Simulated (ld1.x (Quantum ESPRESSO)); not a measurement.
**Rh: generating and testing a PAW potential**

Task: generate the file, and judge it by its errors in other configurations, its logarithmic derivatives, its ghosts and its cutoff.

Program: ld1.x (Quantum ESPRESSO) 7.5. Reference atom: PBE, scalar-relativistic, spherical and spin-unpolarised. All values are calculated.

### 1 The design

The settings as typed:

| Property | Result |
| --- | --- |
| element | rhodium (Rh, Z = 45) |
| type | PAW |
| frozen core | [Kr] |
| valence charge | 9 |
| reference configuration | 4d7 5s0 5p0 (charge +2) |
| partial waves | 5s (bound, empty): rcut 1.75, rcutus 2.35 bohr; 5s channel at -1.15 Ry: rcut 1.75, rcutus 2.35 bohr; 5p (bound, empty): rcut 1.90, rcutus 2.35 bohr; 5p channel at 0.4 Ry: rcut 1.90, rcutus 2.35 bohr; 4d (bound): rcut 1.15, rcutus 1.50 bohr; 4d channel at -1.1 Ry: rcut 1.15, rcutus 1.50 bohr |
| local potential | all-electron potential smoothed inside 1.85 bohr (lloc = -1) |
| core correction | Bessel-smoothed model core inside 0.85 bohr |
| augmentation charge | PSQ, radius 0.90 bohr |

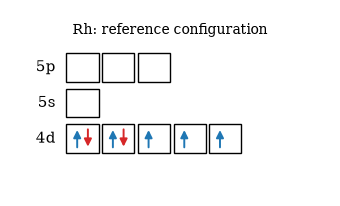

The outer shells as boxes. The arrows follow Hund's rule for the drawing; the calculation itself is spin-unpolarised.

The nodes and maxima of the atom's own shells, from an earlier all-electron run, set the scale for the radii.

All-electron outer shells of the reference configuration (PBE, scalar-relativistic, ld1.x):

```
shell  level (eV)  outermost node (bohr)  outermost maximum (bohr)
   4p      -71.24                   0.47                      0.94
   4d      -25.74                   0.46                      1.13
   5s      -19.67                   1.17                      2.35
   5p      -13.78                   1.31                      2.84
   4f       -4.00                      –                      5.72
```

### 2 Generating the potential

Input file Rh.in:

```
 &input
   title='Rh', zed=45., rel=1, dft='PBE', iswitch=3,
   config='[Kr] 4d7 5s0 5p0',
   nld=3, rlderiv=2.55, eminld=-4.0, emaxld=5.0, deld=0.02
 /
 &inputp
   pseudotype=3, lpaw=.true., tm=.true., lloc=-1, rcloc=1.85,
   nlcc=.true., new_core_ps=.true., rcore=0.85,
   which_augfun='PSQ', rmatch_augfun=0.90,
   file_pseudopw='Rh.UPF', file_wfcaegen='ae.wfc', file_wfcncgen='nc.wfc', file_beta='beta', file_chi='chi', file_wfcusgen='us.wfc'
 /
6
5S  1  0   0.00   0.00  1.75  2.35  0.0
5S  1  0   0.00  -1.15  1.75  2.35  0.0
5P  2  1   0.00   0.00  1.90  2.35  0.0
5P  2  1   0.00   0.40  1.90  2.35  0.0
4D  3  2   7.00   0.00  1.15  1.50  0.0
4D  3  2   0.00  -1.10  1.15  1.50  0.0
 &test
   configts(1)='4d7 5s0 5p0'
 /
```

Started as:

```
ld1.x < Rh.in > Rh.out
```

The output, Rh.out (without the banner and most projector matrices):

```text
     Program LD1 v.7.5
     --------------------------- All-electron run ----------------------------

     Rh
     scalar relativistic calculation

     atomic number is 45.00
     dft =PBE   lsd =0 sic =0 latt =0  beta=0.20 tr2=1.0E-14
     Exchange-correlation= PBE
                           (   1   4   3   4   0   0   0)
     mesh =1233 r(mesh) =  98.82371 a.u. xmin = -7.00 dx = 0.01250
     1 Ry =  13.60569312 eV, c = 137.03599908

     n l     nl                  e(Ry)          e(Ha)          e(eV)
     1 0     1S 1( 2.00)     -1694.8867      -847.4434    -23060.1084
     2 0     2S 1( 2.00)      -247.0486      -123.5243     -3361.2673
     2 1     2P 1( 6.00)      -221.5625      -110.7812     -3014.5112
     3 0     3S 1( 2.00)       -45.4240       -22.7120      -618.0246
     3 1     3P 1( 6.00)       -37.0453       -18.5227      -504.0270
     4 0     4S 1( 2.00)        -7.6038        -3.8019      -103.4551
     4 1     4P 1( 6.00)        -5.2363        -2.6182       -71.2441
     3 2     3D 1(10.00)       -23.6505       -11.8252      -321.7811
     4 2     4D 1( 7.00)        -1.8920        -0.9460       -25.7424
     5 0     5S 1( 0.00)        -1.4460        -0.7230       -19.6742
     5 1     5P 1( 0.00)        -1.0131        -0.5065       -13.7838

     final scf error:  6.2E-15 reached in  24 iterations

     Etot =   -9566.254826 Ry,   -4783.127413 Ha, -130155.527503 eV

     Ekin =    9907.563162 Ry,    4953.781581 Ha,  134799.263973 eV
     Encl =  -23025.350853 Ry,  -11512.675426 Ha, -313275.857749 eV
     Eh   =    3827.349530 Ry,    1913.674765 Ha,   52073.743179 eV
     Exc  =    -275.816665 Ry,    -137.908333 Ha,   -3752.676906 eV

     normalization and overlap integrals

     s(1S/1S) =  1.000000  <r> =   0.0326  <r2> =    0.0014  r(max) =   0.0211
     s(2S/2S) =  1.000000  <r> =   0.1419  <r2> =    0.0237  r(max) =   0.1201
     s(2P/2P) =  1.000000  <r> =   0.1237  <r2> =    0.0187  r(max) =   0.0959
     s(3S/3S) =  1.000000  <r> =   0.3906  <r2> =    0.1746  r(max) =   0.3520
     s(3P/3P) =  1.000000  <r> =   0.3905  <r2> =    0.1772  r(max) =   0.3433
     s(4S/4S) =  1.000000  <r> =   0.9777  <r2> =    1.0827  r(max) =   0.8766
     s(4P/4P) =  1.000000  <r> =   1.0747  <r2> =    1.3223  r(max) =   0.9449
     s(3D/3D) =  1.000000  <r> =   0.3704  <r2> =    0.1639  r(max) =   0.2918
     s(4D/4D) =  1.000000  <r> =   1.4445  <r2> =    2.4966  r(max) =   1.1256
     s(5S/5S) =  1.000000  <r> =   2.6701  <r2> =    8.0187  r(max) =   2.3533
     s(5P/5P) =  1.000000  <r> =   3.2207  <r2> =   11.6846  r(max) =   2.8387

     ------------------------ End of All-electron run ------------------------

     --------------------- Generating PAW atomic setup --------------------

      Generating local potential from pseudized AE potential:
      Matching radius rcloc =   1.8500

      Local pseudo, rcloc= 1.856 Estimated cut-off energy=     6.86 Ry

      Computing core charge for nlcc:

       r > 0.85 : true rho core
      Core charge pseudized with two Bessel functions
      Integrated core pseudo-charge :  11.76
      Wfc-us  5S rcutus= 2.324  Estimated cut-off energy=     8.18 Ry
      Wfc-us  5S rcutus= 2.324  Estimated cut-off energy=     8.58 Ry
      Wfc-us  5P rcutus= 2.324  Estimated cut-off energy=    13.10 Ry
      Wfc-us  5P rcutus= 2.324  Estimated cut-off energy=    14.97 Ry
      Wfc-us  4D rcutus= 1.482  Estimated cut-off energy=    52.06 Ry
      Wfc-us  4D rcutus= 1.482  Estimated cut-off energy=    54.65 Ry

     Required augmentation: PSQ   radius:    0.900000

     Q pseudized with Bessel functions
     Expected ecutrho=     467.5157 due to l1=  2   l2=  2

     Estimated PAW energy = -306.705503 Ryd

     The PAW screened D coefficients
     1.03281     0.88400     0.00000     0.00000     0.00000     0.00000
     0.88400     0.75669     0.00000     0.00000     0.00000     0.00000
     0.00000     0.00000     0.24077     0.36560     0.00000     0.00000
     0.00000     0.00000     0.36560     0.53897     0.00000     0.00000
     0.00000     0.00000     0.00000     0.00000    -1.53661    -1.03816
     0.00000     0.00000     0.00000     0.00000    -1.03816    -0.69971

     The PAW descreened D coefficients (US)
     0.88208     0.73409     0.00000     0.00000     0.00000     0.00000
     0.73409     0.60970     0.00000     0.00000     0.00000     0.00000
     0.00000     0.00000     0.57097     0.67375     0.00000     0.00000
     0.00000     0.00000     0.67375     0.79437     0.00000     0.00000
     0.00000     0.00000     0.00000     0.00000    -1.02345    -0.65556
     0.00000     0.00000     0.00000     0.00000    -0.65556    -0.41606

     ------------------- End of pseudopotential generation -------------------

     [... the all-electron block is printed once more ...]


     Computing logarithmic derivative in   2.55259
     Computing logarithmic derivative in   2.55259
     Computing the partial wave expansion
     R is outside the sphere for l=    0 j= 0.00
     R is outside the sphere for l=    0 j= 0.00
     R is outside the sphere for l=    1 j= 0.00
     R is outside the sphere for l=    1 j= 0.00
     R is outside the sphere for l=    2 j= 0.00
     R is outside the sphere for l=    2 j= 0.00

     ---------------------- Testing the pseudopotential ----------------------

     Rh
     scalar relativistic calculation

     atomic number is 45.00   valence charge is  9.00
     dft = SLA  PW   PBX  PBC   lsd =0 sic =0 latt =0  beta=0.20 tr2=1.0E-14
     mesh =1233 r(mesh) =  98.82371 xmin = -7.00 dx = 0.01250

     n l     nl             e AE (Ry)        e PS (Ry)    De AE-PS (Ry)
     3 2     4D   1( 7.00)       -1.89203       -1.89204        0.00001
     1 0     5S   1( 0.00)       -1.44603       -1.44603        0.00000
     2 1     5P   1( 0.00)       -1.01309       -1.01309        0.00000

     eps = 4.2E-15  iter =  3

     Etot =   -9566.254826 Ry,   -4783.127413 Ha, -130155.527503 eV
     Etotps =  -306.705527 Ry,    -153.352763 Ha,   -4172.941279 eV

     Ekin =      96.651252 Ry,      48.325626 Ha,    1315.007272 eV
     Encl =    -158.354080 Ry,     -79.177040 Ha,   -2154.517022 eV
     Ehrt =      30.813951 Ry,      15.406976 Ha,     419.245163 eV
     Ecxc =    -275.816650 Ry,    -137.908325 Ha,   -3752.676692 eV
     (Ecc =     -20.530865 Ry,     -10.265433 Ha,    -279.336650 eV)

     ---------------------- End of pseudopotential test ----------------------
```

It took 2 s on 1 thread, shared host. (Generation and the later configuration tests together.)

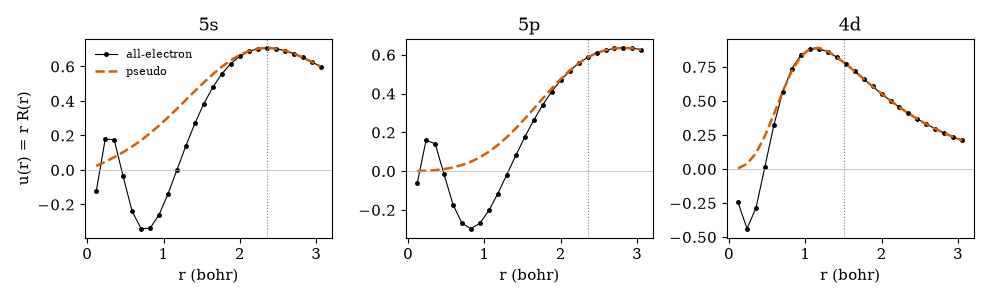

Bound waves of the atom and their pseudo partners (5s, 5p, 4d), with the matching radii dotted. The curves join 26 sampled radii, too few to resolve the innermost nodes.

(Part 1 of 2 ends here.)
